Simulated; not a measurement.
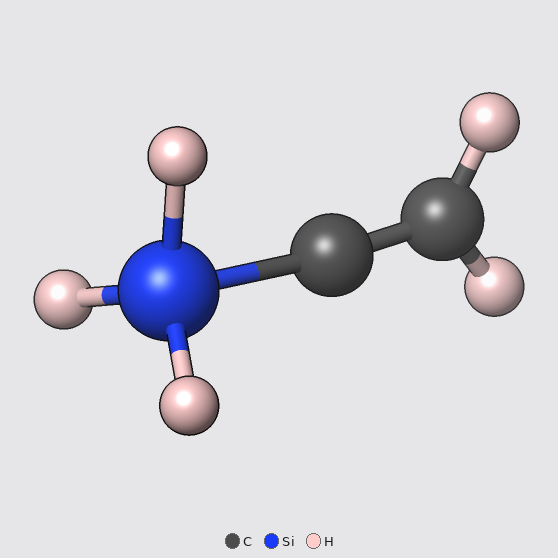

The species has charge +1 and is a spin singlet. The geometry was computed by an optimisation with PBE0-D4/def2-TZVP. No frequency run is at hand to confirm it as a minimum. Method: RKS PBE-D4/def2-TZVPP.

**Estimate the dispersion correction.**

−9.4 kJ/mol.

Timing: the PBE-D4/def2-TZVPP run behind this (8 atoms in its input) took 1.7 s on 2 threads of Arm Neoverse V1. The host was shared with other jobs. The program was a development build.
